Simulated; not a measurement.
# H3NSSi (SMILES N[Si]S): what the fields show

Input file:

```
crystal:
  periodic: [false, false, false]
  atoms:
    - symbol: N
      position_ang: [-0.218352, -0.586540, -0.639692]
    - symbol: S
      position_ang: [1.724396, -2.586865, 0.249608]
    - symbol: Si
      position_ang: [0.602653, -0.826539, 0.851356]
    - symbol: H
      position_ang: [-0.148393, -1.138067, -1.490424]
    - symbol: H
      position_ang: [-0.867324, 0.186463, -0.743333]
    - symbol: H
      position_ang: [2.339004, -2.725775, 1.443160]
basis:
  gaussian:
    orbitals: def2-TZVPD
hamiltonian:
  xc: pbe0
output:
  forces: true
  orbitals: {seedname: orbitals}
```

Command:

```sh
dft run input.yaml --threads 2 --pin off --max-ram 5220MiB --events-out events.jsonl --progress --plain --runs-dir runs
```

Geometry: PBE0-D4/def2-SVP.

Theory: isolated molecule in a Gaussian basis; Kohn-Sham density functional theory, functional PBE0.

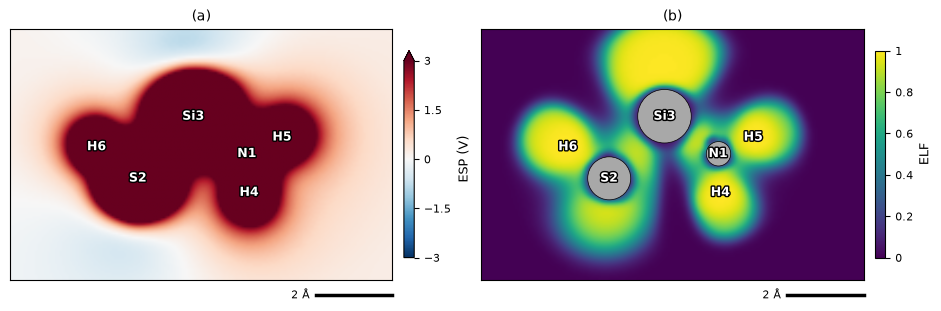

Figure 1. (a) molecular electrostatic potential; (b) electron localisation function on the molecular plane. Grey discs cover the atomic cores in the ELF map.

Q: Read the bonding off the picture.

A:
- The plane passes through N, S, Si and H nuclei.
- Si–N (1.72 Å): the ELF peaks at about 0.90 between the atoms: a shared but strongly polarised pair.
- Si–S (2.17 Å): the ELF peaks at about 0.90 between the atoms (a shared electron pair).
- N–H (1.01 Å): the ELF climbs to about 1 towards the hydrogen, as it does in any bond to H: a covalent bond by its length.
- S–H (1.35 Å): the ELF climbs to about 1 towards the hydrogen.
- The ELF also peaks beside S2 and Si3, away from the bonds: lone-pair regions.
- In this plane, outside the dense part of the molecule, the potential is most negative (−0.8 V) near Si3.

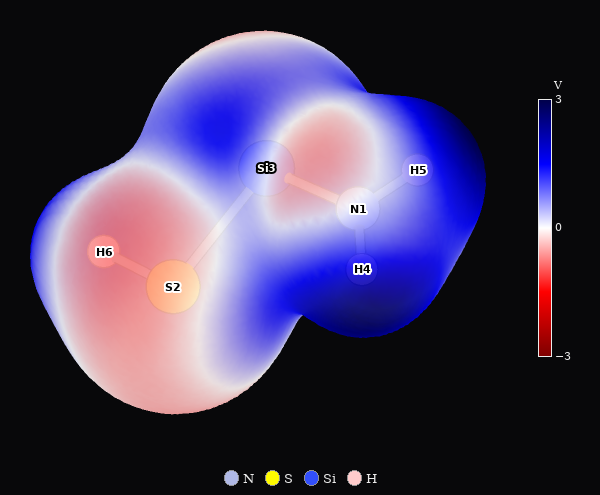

Figure 2. The molecular electrostatic potential painted on the density surface at 0.004 e/bohr³, seen at a tilt; red is negative and blue positive.

Q: Which sites attract a positive test charge, and which a negative one?

A: A positive charge is drawn to the negative regions and a negative charge to the positive ones. The most negative region (about −0.8 V) lies over S2 and Si3, the most positive (about +2.9 V) over H4 and H5.

Q: How polar is the molecule by this calculation?

A: Its dipole moment is 1.48 D.

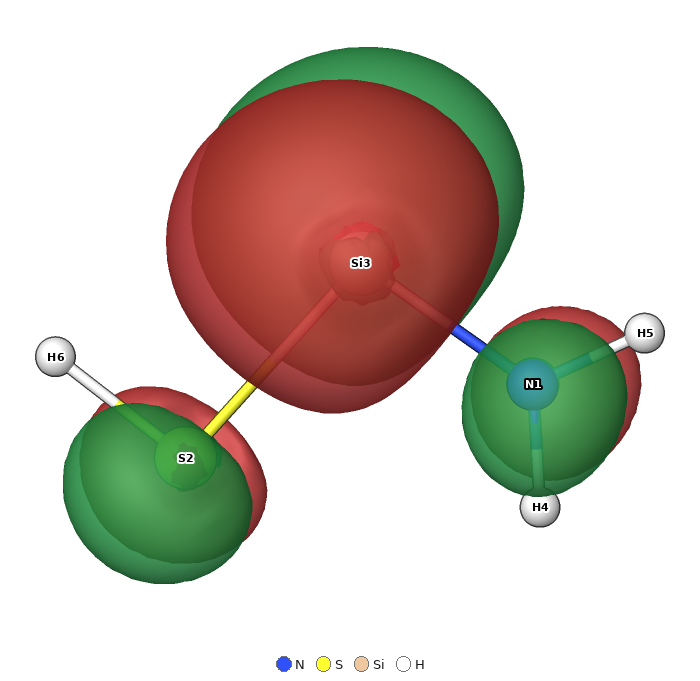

Figure 3. One frontier orbital at ±0.1 Å⁻³ᐟ² (green and red are the two phases), seen across its widest extent.

Q: Which orbital is it: HOMO or LUMO?

A: The LUMO, at −1.39 eV. By Hirshfeld shares it lies mainly on Si3 (about 75 %), S2 (about 15 %) and N1 (about 10 %); it changes sign across the molecular plane (π type).

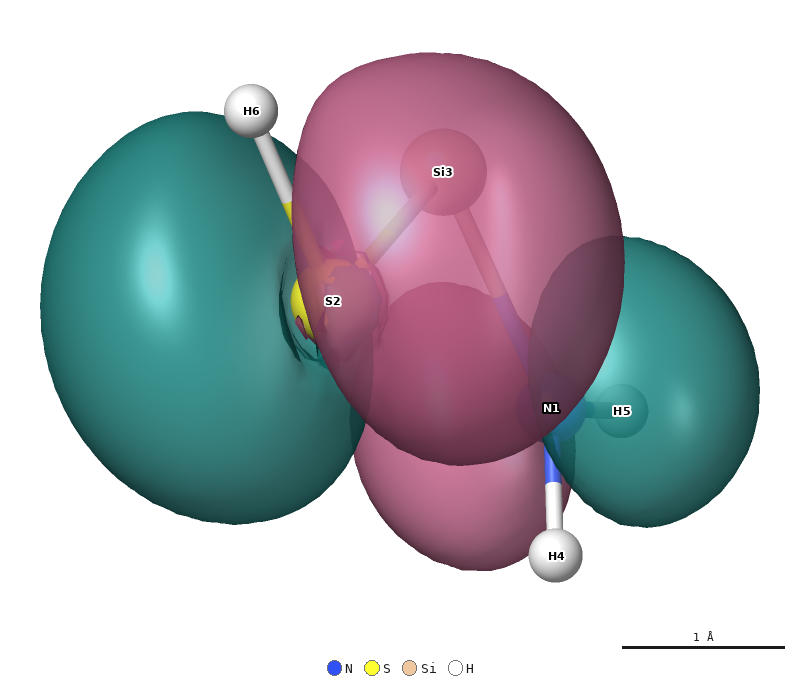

Figure 4. The HOMO−1 at ±0.1 Å⁻³ᐟ² (teal and pink are the two phases), seen at an oblique angle.

Q: Describe this orbital and give its energy.

A: By Hirshfeld shares it lies mainly on S2 (about 70 %) and N1 (about 20 %); it changes sign across the molecular plane (π type); π-antibonding (a node) across N1–Si3. Its energy is −7.47 eV.

Cost: the run behind this (6 atoms in its input) took 2.1 s of wall time on 2 threads of Arm Neoverse V2. The host was shared with other jobs. The program was a development build.
